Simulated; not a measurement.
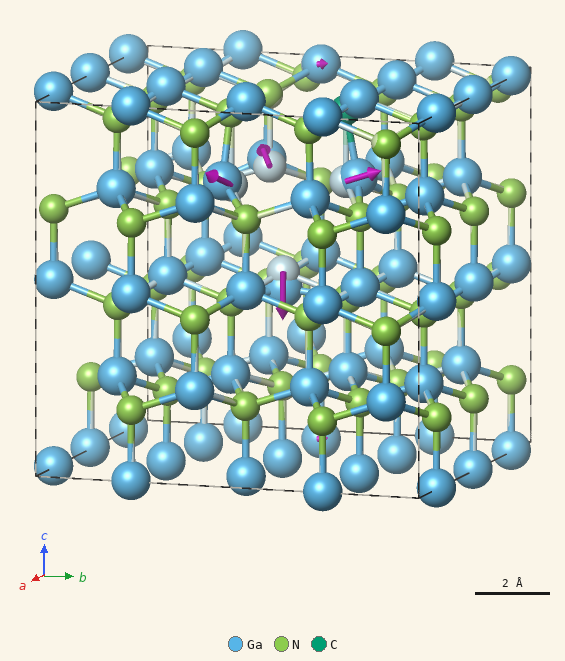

A relaxation of a defect cell of composition Ga48N46C (cell charge +2). The starting structure is drawn faded, the final one solid; purple arrows show the displacements, magnified 3 times.

The picture is a ball-and-stick view of the cell of the calculation (origin shifted), seen slightly off an axis.

These are results of DFT, PBEsol, PAW, plane waves, not measurements. Settings: plane-wave cutoff 420 eV; k-point mesh 1 × 1 × 1; mesh shifted by (0.25, 0.25, 0.25); collinear spin; atoms relaxed in a fixed cell; force threshold 0.03 eV/Å; at most 80 steps.

What did the optimiser do to the structure, and how much energy did it gain?

The largest move is that of a Ga atom, 0.45 Å along −c. By element the largest moves are Ga 0.45 Å, N 0.09 Å, C 0.03 Å. The lattice vectors keep their values. Some distances before and after: Ga–N 2.010 → 1.879 Å, Ga–N 2.045 → 1.928 Å, Ga–N 1.981 → 1.875 Å, Ga–N 2.027 → 1.934 Å. Among the angles between lasting bonds that change: Ga–N–Ga 111.3° → 97.6°, Ga–N–Ga 108.6° → 95.7°, Ga–N–Ga 108.1° → 96.2°. The energy falls by 2.168 eV per cell of the calculation in 7 geometry steps. Largest force component: 1.4 eV/Å at the start, 0.027 eV/Å at the end. The program noted that the starting moments weren't kept.

Limits of the set-up: the cell is charged, on a uniform background, and energies carry no finite-size correction.

The PBEsol relaxation behind this (95 atoms in its input) took 11 s of wall time on one NVIDIA GB200 GPU, with 8 threads of Arm Neoverse V2. Launch command: `dft run in.yaml --threads 8 --pin off --max-ram 118750MiB --runs-dir r --events-out ev --progress --plain --backend cuda --devices 0, --max-vram 170GiB`. The host was shared, so the time is rough. The program was a development build.
